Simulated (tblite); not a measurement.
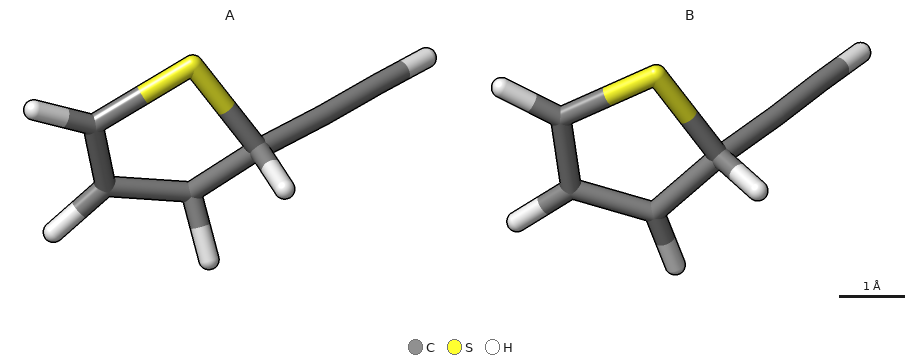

Two geometries of C₆H₅S (multiplicity 2), drawn at one scale. One is the start of a relaxation, the other its converged end. The picture is a stick view, seen from a free direction.

Level of theory: GFN2-xTB geometry optimisation, gas phase (tblite). 

### Which of the two is the end point?

Structure B is the relaxed one. An H atom moves most after the best rigid fit: 0.51 Å. By element the largest moves are H 0.51 Å, C 0.45 Å, S 0.35 Å. Some distances before and after: C–S 1.818 → 1.725 Å, C–C 1.453 → 1.364 Å, C–C 1.312 → 1.385 Å, C–H 1.113 → 1.077 Å. Among the angles between lasting bonds that change: C–C–H 110.2° → 126.0°, C–C–H 109.2° → 119.5°, C–C–S 99.1° → 105.2°. The energy falls by 1.055 eV in 58 geometry steps.

Time and hardware: the GFN2-xTB geometry optimisation behind this (12 atoms in its input) took 0.31 s (wall time) on one thread of Arm Neoverse V1, with a peak memory of 0.18 GiB. The host was shared with other jobs, which can slow a run.
